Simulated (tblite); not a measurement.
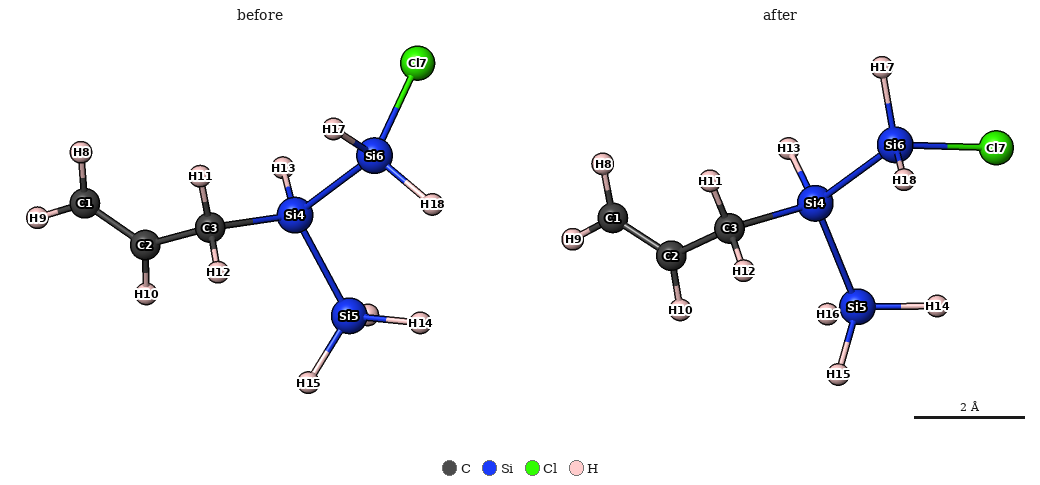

The structure of C$_{3}$H$_{11}$ClSi$_{3}$ before (left) and after (right) a relaxation, at one scale.

Style: ball-and-stick. Shown at a tilt.

Level of theory: GFN2-xTB geometry optimisation, gas phase (tblite 0.8.0). 

Summarise the run.

Cl7 moves most after the best rigid fit: 1.92 Å. Largest moves by element: Cl 1.92 Å, H 1.48 Å, Si 0.41 Å, C 0.38 Å. Among the contacts that change: Si4–Si5 2.207 → 2.332 Å, Si4–Si6 2.237 → 2.327 Å, C3–Si4 1.839 → 1.926 Å, Si6–Cl7 2.101 → 2.035 Å. Among the angles between lasting bonds that change: Si5–Si4–Si6 107.5° → 117.9°, Si4–Si6–H17 107.2° → 117.4°, C3–Si4–H13 111.5° → 104.1°. Among other motions, groups turn about Si4–Si6 by about 70°, Si4–Si5 by about 30°. The energy falls by 56.8 kJ/mol in 209 geometry steps. The run took 2.3 s on 1 thread of Arm Neoverse V1, with other jobs on the host.
